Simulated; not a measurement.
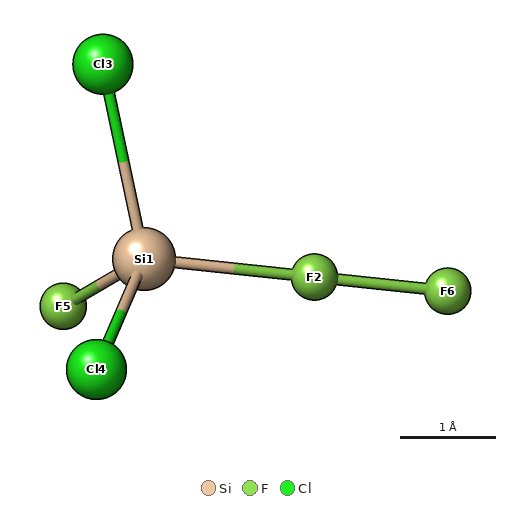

The starting structure (ball-and-stick view, seen at a tilt; atoms are numbered from 1 in the order of the input). Bond lengths as drawn: Cl–Si 2.13 Å, F–F 1.44 Å and F–Si 1.59 to 1.84 Å.

# SiCl2F3: geometry relaxation

- system: SiCl2F3, multiplicity 2
- method: UKS PBE-D4/def2-SVP

The input holds or restrains some coordinates. It belongs to a series of runs on one base structure; here: pulled along the bonds that form and break, towards end A. Figures and captions count atoms from 1; the log counts them from 0 in places.

### What the program printed
```
The last accepted step is kept in [file] (removed where the run ends without a failure and the disk answers)
Engine: dft, aarch64-unknown-linux-gnu
Functional definition: PBE
  parameter kappa = 0.804
  parameter beta = 0.06672455060314922
  exchange = pbe_x(kappa = kappa, mu = beta*pi^2/3)
  correlation = pbe_c(beta = beta)
1030 factors; their error is unknown
mean field evaluation 1: about -41031.2839 eV, gradient 3.0e1 eV
mean field evaluation 2: about -40991.7883 eV, gradient 9.5e1 eV
mean field evaluation 4: about -41034.3604 eV, gradient 4.4e0 eV
mean field evaluation 8: about -41034.4319 eV, gradient 2.2e-1 eV
mean field evaluation 16: about -41034.3523 eV, gradient 4.7e-4 eV
mean field -41034.35230186 eV, -1507.9846330104 hartree, gradient 2.0e-5 eV, S^2 0.752143; 0 other end points of the search recorded, 0 dependent functions left out
the calculation of the forces begins
reference -41034.35232630 eV, -1507.9846339084 hartree; 38, 37 occupied and 58, 59 virtual orbitals, 1030 factors
relax step   1: F+E_penalty+E_count = -41034.53218315 eV  Δ(F+E_penalty+E_count) = +0.000e0 eV  max|allowed force component| = 1.192e1 eV/Å  E_restraint = 13.08750000 eV  max|allowed force component, restraints' pulls added| = 4.642e1 eV/Å  Δτ_max = 0.0000 Å  (32 SCF iters, accepted)
  distance F 1 - F 5 = 1.4400 Å
  distance Si 0 - F 1 = 1.8400 Å
these checks for a lower state are left out or cut short: starts, cluster_reference, orbital_swaps, neighbouring_geometries, increment
1030 factors; their error is unknown
mean field -41036.84209000 eV, -1508.0761310369 hartree, gradient 1.2e-5 eV, S^2 0.750906; 0 other end points of the search recorded, 0 dependent functions left out
the calculation of the forces begins
reference -41036.84211415 eV, -1508.0761319244 hartree; 38, 37 occupied and 58, 59 virtual orbitals, 1030 factors
relax step   2: F+E_penalty+E_count = -41037.02212567 eV  Δ(F+E_penalty+E_count) = -2.490e0 eV  max|allowed force component| = 3.863e0 eV/Å  E_restraint = 4.38725135 eV  max|allowed force component, restraints' pulls added| = 2.302e1 eV/Å  Δτ_max = 0.1949 Å  (40 SCF iters, accepted)
  distance F 1 - F 5 = 1.8103 Å
  distance Si 0 - F 1 = 1.6990 Å
these checks for a lower state are left out or cut short: starts, cluster_reference, orbital_swaps, neighbouring_geometries, increment
1030 factors; their error is unknown
mean field evaluation 32: about -41037.1799 eV, gradient 5.3e-2 eV
mean field -41037.17993669 eV, -1508.0885466738 hartree, gradient 1.1e-5 eV, S^2 0.750826; 0 other end points of the search recorded, 0 dependent functions left out
the calculation of the forces begins
reference -41037.17996087 eV, -1508.0885475624 hartree; 38, 37 occupied and 58, 59 virtual orbitals, 1030 factors
relax step   3: F+E_penalty+E_count = -41037.36014247 eV  Δ(F+E_penalty+E_count) = -3.380e-1 eV  max|allowed force component| = 2.885e0 eV/Å  E_restraint = 0.37094189 eV  max|allowed force component, restraints' pulls added| = 4.707e0 eV/Å  Δτ_max = 0.1949 Å  (50 SCF iters, accepted)
  distance F 1 - F 5 = 2.1884 Å
  distance Si 0 - F 1 = 1.5484 Å
these checks for a lower state are left out or cut short: starts, cluster_reference, orbital_swaps, neighbouring_geometries, increment
1030 factors; their error is unknown
mean field -41037.29131263 eV, -1508.0926396640 hartree, gradient 4.6e-7 eV, S^2 0.750815; 0 other end points of the search recorded, 0 dependent functions left out
the calculation of the forces begins
reference -41037.29133697 eV, -1508.0926405584 hartree; 38, 37 occupied and 58, 59 virtual orbitals, 1030 factors
relax step   4: F+E_penalty+E_count = -41037.46867906 eV  Δ(F+E_penalty+E_count) = -1.085e-1 eV  max|allowed force component| = 6.487e-1 eV/Å  E_restraint = 0.00226718 eV  max|allowed force component, restraints' pulls added| = 3.121e-1 eV/Å  Δτ_max = 0.1771 Å  (99 SCF iters, accepted)
  distance F 1 - F 5 = 2.3350 Å
  distance Si 0 - F 1 = 1.6012 Å
these checks for a lower state are left out or cut short: starts, cluster_reference, orbital_swaps, neighbouring_geometries, increment
1030 factors; their error is unknown
mean field evaluation 64: about -41037.2947 eV, gradient 8.1e-6 eV
mean field -41037.29472448 eV, -1508.0927650474 hartree, gradient 4.9e-7 eV, S^2 0.750815; 0 other end points of the search recorded, 0 dependent functions left out
the calculation of the forces begins
reference -41037.29474882 eV, -1508.0927659418 hartree; 38, 37 occupied and 58, 59 virtual orbitals, 1030 factors
relax step   5: F+E_penalty+E_count = -41037.47194186 eV  Δ(F+E_penalty+E_count) = -3.263e-3 eV  max|allowed force component| = 4.987e-1 eV/Å  E_restraint = 0.00359415 eV  max|allowed force component, restraints' pulls added| = 5.402e-2 eV/Å  Δτ_max = 0.0116 Å  (98 SCF iters, accepted)
  distance F 1 - F 5 = 2.3392 Å
  distance Si 0 - F 1 = 1.6055 Å
1030 factors; their error is unknown
mean field evaluation 96: about -41037.2947 eV, gradient 1.5e-5 eV
mean field evaluation 128: about -41033.9328 eV, gradient 1.1e1 eV
```

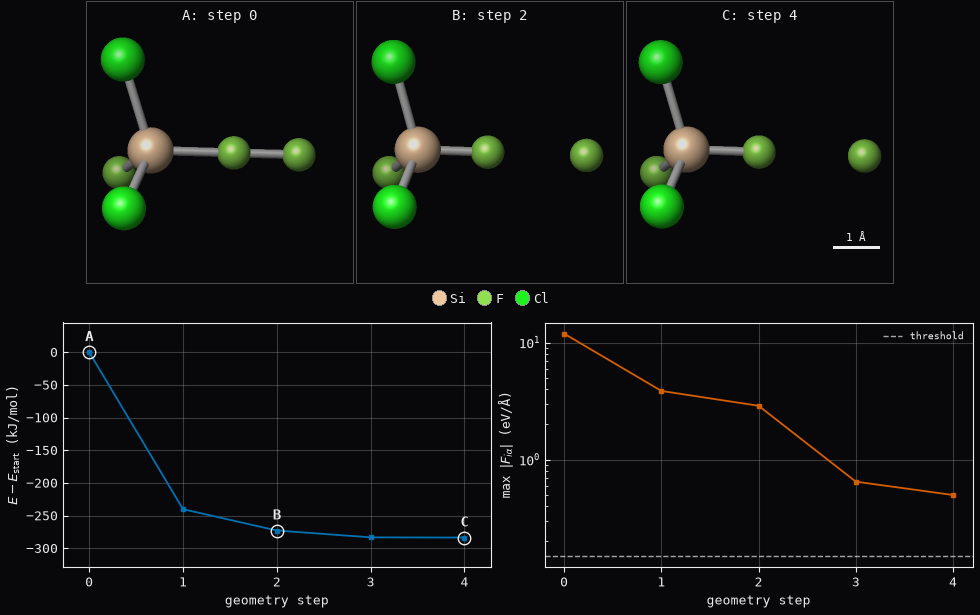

Frames of the restrained relaxation (ball-and-stick view, seen at a tilt) above the curves, on which the letters mark them (the first geometry is step 0 here and step 1 in the log).

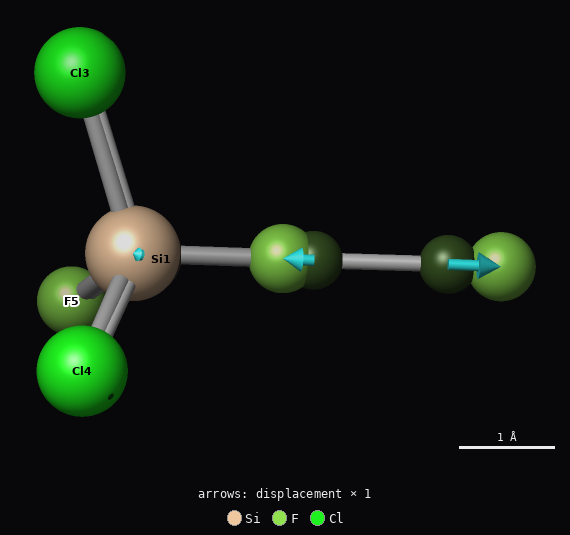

Start (faint) and end (solid) with the displacements as teal arrows, at true length (ball-and-stick view, seen at a tilt). The two geometries are laid on each other by the best rigid fit. F6 moves most after the best rigid fit: 0.57 Å. Largest moves by element: F 0.57 Å, Si 0.11 Å, Cl 0.07 Å. Distances before and after: F2–F6 1.440 → 2.339 Å, Si1–F2 1.840 → 1.605 Å, Si1–Cl3 2.130 → 2.033 Å, Si1–F5 1.589 → 1.613 Å. Among the angles that change: F2–Si1–F5 109.5° → 106.8°, Cl3–Si1–Cl4 109.5° → 112.0°. After 4 geometry steps the energy has fallen by 283.6 kJ/mol. The largest force component goes from 12 to 0.5 eV/Å. (Atoms are counted from 1 in the order of the input.)

```
mean field -41037.29472448 eV, -1508.0927650474 hartree, gradient 4.9e-7 eV, S^2 0.750815; 9 other end points of the search recorded, 0 dependent functions left out
the calculation of the forces begins
reference -41037.29474882 eV, -1508.0927659418 hartree; 38, 37 occupied and 58, 59 virtual orbitals, 1030 factors
Total energy: -41037.47196620 eV, -1508.0992785604 hartree
Atom 0 at     0.024095     0.040931    -0.095931 Å, force    -0.027678    -0.048232    -0.429919 eV/Å
Atom 1 at     0.012363     0.020907     1.509362 Å, force     0.020314     0.034860     0.498738 eV/Å
Atom 2 at     1.948083     0.001191    -0.752505 Å, force    -0.002712     0.002900    -0.001180 eV/Å
Atom 3 at    -0.972242     1.687206    -0.752711 Å, force     0.003653    -0.000158    -0.001505 eV/Å
Atom 4 at    -0.744433    -1.290126    -0.584449 Å, force     0.007767     0.012951    -0.037069 eV/Å
Atom 5 at    -0.011366    -0.019409     3.848133 Å, force    -0.001344    -0.002321    -0.029066 eV/Å
Dipole moment:     0.064688     0.111929    -0.203098 e Å
```

### Trajectory as extended XYZ (Å, eV, eV/Å), 5 frames, from step=1 to step=5
```
6
Properties=species:S:1:pos:R:3:forces:R:3 step=1 energy=-41034.53218
Si    0.0000    0.0000    0.0000    1.1904   2.0300   0.4856
F     0.0000    0.0000    1.8400   -0.0096  -0.0172 -11.9230
Cl    2.0086    0.0000   -0.7093   -1.3403  -0.0548   0.5669
Cl   -1.0032    1.7381   -0.7093    0.6133  -1.1716   0.5609
F    -0.7489   -1.2974   -0.5295   -0.4379  -0.7593  -0.1359
F     0.0000    0.0000    3.2800   -0.0159  -0.0271  10.4454
6
Properties=species:S:1:pos:R:3:forces:R:3 step=2 energy=-41037.02213
Si    0.0101    0.0171   -0.0343    0.7033   1.1955   1.0156
F     0.0023    0.0039    1.6647    0.0104   0.0166  -3.8630
Cl    1.9893   -0.0011   -0.7013   -1.0424  -0.0159   0.4031
Cl   -0.9946    1.7211   -0.7014    0.5003  -0.8972   0.3981
F    -0.7497   -1.2989   -0.5308   -0.1650  -0.2877  -0.0436
F    -0.0009   -0.0015    3.4749   -0.0065  -0.0112   2.0898
6
Properties=species:S:1:pos:R:3:forces:R:3 step=3 energy=-41037.36014
Si    0.0206    0.0348   -0.0666    0.1174   0.1977  -2.5664
F     0.0078    0.0132    1.4816    0.0135   0.0230   2.8852
Cl    1.9565   -0.0001   -0.6905   -0.0299  -0.0011  -0.1015
Cl   -0.9775    1.6936   -0.6907    0.0121  -0.0218  -0.1033
F    -0.7477   -1.2956   -0.5317   -0.1108  -0.1938  -0.2718
F    -0.0031   -0.0053    3.6698   -0.0023  -0.0040   0.1578
6
Properties=species:S:1:pos:R:3:forces:R:3 step=4 energy=-41037.46868
Si    0.0232    0.0395   -0.0893   -0.0170  -0.0273  -0.6487
F     0.0067    0.0110    1.5116    0.0304   0.0533   0.6367
Cl    1.9447    0.0102   -0.7583   -0.0165  -0.0185   0.0374
Cl   -0.9628    1.6890   -0.7586   -0.0069  -0.0257   0.0383
F    -0.7450   -1.2913   -0.5800    0.0109   0.0196  -0.0406
F    -0.0103   -0.0177    3.8464   -0.0009  -0.0016  -0.0230
6
Properties=species:S:1:pos:R:3:forces:R:3 step=5 energy=-41037.47194
Si    0.0241    0.0409   -0.0959   -0.0277  -0.0482  -0.4299
F     0.0124    0.0209    1.5094    0.0203   0.0349   0.4987
Cl    1.9481    0.0012   -0.7525   -0.0027   0.0029  -0.0012
Cl   -0.9722    1.6872   -0.7527    0.0037  -0.0002  -0.0015
F    -0.7444   -1.2901   -0.5844    0.0078   0.0130  -0.0371
F    -0.0114   -0.0194    3.8481   -0.0013  -0.0023  -0.0291
```

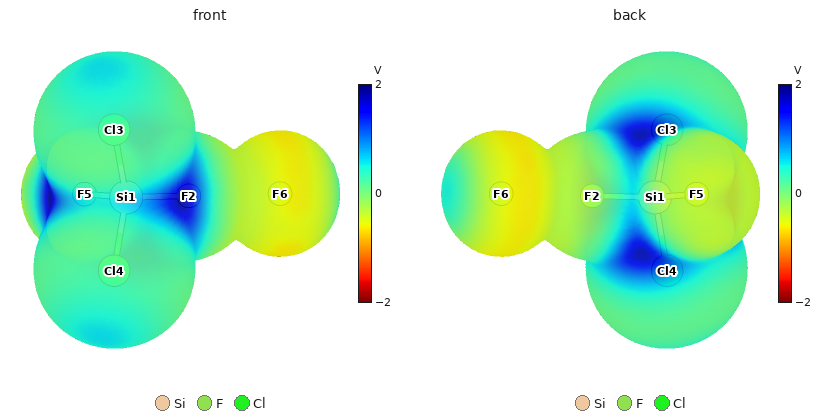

The molecular electrostatic potential painted on the density surface at 0.002 e/bohr³, seen at a tilt and from behind; red is negative and blue positive.

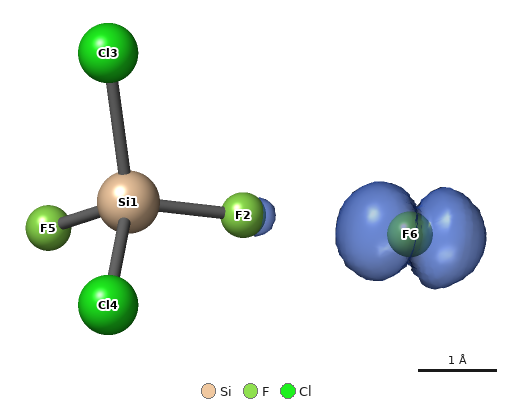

Isosurfaces of the spin density (α minus β) at +0.08 (blue) and −0.08 e/Å³ (red), seen at a tilt. The unpaired spin (1 electron) lies mostly on F6 (about 1.0), in electrons by Hirshfeld's partition. Only one sign reaches the isovalue.

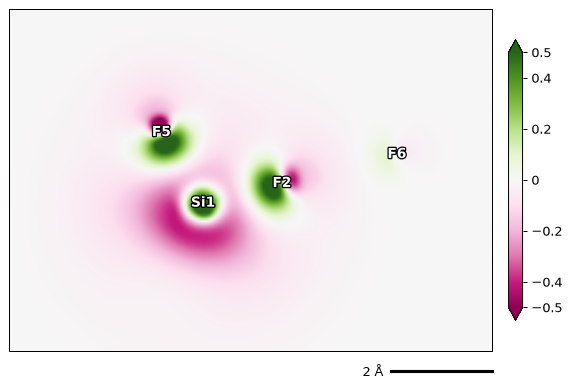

The LUMO (α) on the plane of atoms F2, Si1 and F5 (values in Å⁻³ᐟ²; the overall sign is arbitrary). Its weight (Hirshfeld) is mainly on Si1 (35 %), Cl3 (25 %), Cl4 (25 %) and F5 (10 %). Its energy is −1.23 eV.

This output came from the following input.

### The input
```yaml
crystal:
  periodic: [false, false, false]
  atoms:
    - { symbol: Si, position_ang: [0.0, 0.0, 0.0] }
    - { symbol: F, position_ang: [0.0, 0.0, 1.84] }
    - { symbol: Cl, position_ang: [2.0086, 0.0, -0.7093] }
    - { symbol: Cl, position_ang: [-1.0032, 1.7381, -0.7093] }
    - { symbol: F, position_ang: [-0.7489, -1.2974, -0.5295] }
    - { symbol: F, position_ang: [0.0, 0.0, 3.28] }
magnetization:
  spin_polarized: true
  initial_magnetization: 1
basis:
  gaussian: { orbitals: def2-SVP }
hamiltonian:
  xc: pbe
  dispersion: d4
relax:
  f_tol: 0.15
  max_steps: 25
  restrain:
    - { distance: [1, 5], at: 2.34, k: 30.0 }
    - { distance: [0, 1], at: 1.59, k: 30.0 }
output:
  orbitals: {}
```

Launch command:
```bash
dft run input.yaml --threads 4 --pin off --max-ram 5120MiB --backend cpu --events-out ev --progress --plain --runs-dir out
```

### Summary

- outcome: converged under the restraints of the input
- total energy: −41037.4720 eV
- mean-field energy: −41037.2947 eV
- ⟨S²⟩: 0.751
- largest force (length of the vector) at the end, held atoms and coordinates included: 0.500 eV/Å
- hardware: 4 threads of Arm Neoverse V1, 24 GiB of memory available, shared host
- wall time: 22 s (CPU time 84 s)
- peak memory: 0.22 GiB
